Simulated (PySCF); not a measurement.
Frequency calculation, with input and output: AgF$_{3}$

The run: frequency calculation of AgF$_{3}$. Method and program: RKS-based B3LYP, Ag def2-SVP with ECP28, F def2-SVP; non-relativistic Hamiltonian with a scalar-relativistic core potential; density fitting (PySCF 2.14.0).

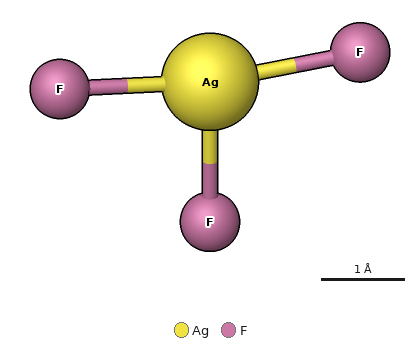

*The structure (ball-and-stick view, seen at a tilt). Sticks mark near contacts.*

Bond lengths as drawn: Ag–F 1.89 to 1.90 Å.

## Input file
```python
from pyscf import gto, scf, dft
mol = gto.M(atom='''
Ag     0.088305    -0.163869     0.000000
F      1.815708     0.595568     0.000000
F     -0.813512     1.509649     0.000000
F     -1.495928    -1.188989     0.000000''',
    basis={'Ag': 'def2-SVP', 'F': 'def2-SVP'},
    ecp={'Ag': 'def2-SVP'},
    charge=0, spin=0)
mf = dft.RKS(mol, xc='B3LYP')
mf.grids.atom_grid = (75, 302)
aux = {'Ag': 'def2-universal-JKFIT', 'F': 'def2-universal-JKFIT'}
mf = mf.density_fit(auxbasis=aux)
mf.conv_tol = 1e-09
mf.diis_space = 10
mf.max_cycle = 60
mf.verbose = 4
mf.kernel()
```

The script is an equivalent of the set-up of the self-consistent field. The run itself was carried out by a driver, which started from the orbitals of the step before it where there was one and computed the further properties.

Run as:
```bash
OMP_NUM_THREADS=2 python axn.py task.json out
```

## The program's output
```
init E= -446.163015055309
  HOMO = -0.372519423535813  LUMO = -0.262227242148942  gap/eV = 3.00120
cycle= 1 E= -446.16301505531  delta_E= -1.71e-12  |g|= 2.86e-06  |ddm|= 2.96e-06
  HOMO = -0.372519196991035  LUMO = -0.262227143200079  gap/eV = 3.00120
Extra cycle  E= -446.163015055293  delta_E= 1.75e-11  |g|= 9.51e-06  |ddm|= 9.76e-06
converged SCF energy = -446.163015055293
```

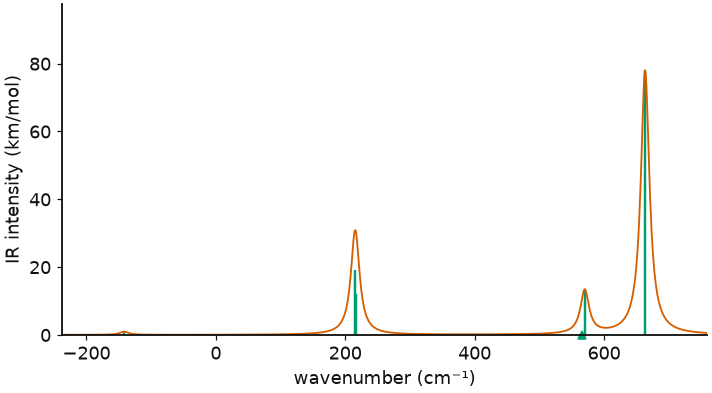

*Harmonic infrared spectrum, unscaled: sticks (degenerate modes added up, dark ones marked on the axis) with a Lorentzian envelope of 16 cm⁻¹ full width, scaled to the tallest stick; imaginary modes are drawn at negative wavenumbers.*

6 modes from 142i to 663 cm⁻¹, 1 imaginary beyond 8i (142i cm⁻¹): a first-order saddle point, if the geometry is stationary. The strongest line is at 663 cm⁻¹ (78 km/mol). All modes, in cm⁻¹ (km/mol): 142i (1.0), 215 (19.2), 216 (12.0), 567 (0.1), 570 (12.9), 663 (78).

## Results in brief

```tsv
quantity	value
outcome	converged
total energy	−446.163015 hartree
HOMO	−10.14 eV
LUMO	−7.14 eV
zero-point energy	0.005083 hartree
dipole moment	2.39 D
wavenumbers, lowest and highest	142i and 663 cm⁻¹
hardware	2 threads of Arm Neoverse N1, 54 GiB of memory available, shared host
wall time	46 s (CPU time 78 s)
peak memory	0.88 GiB
```
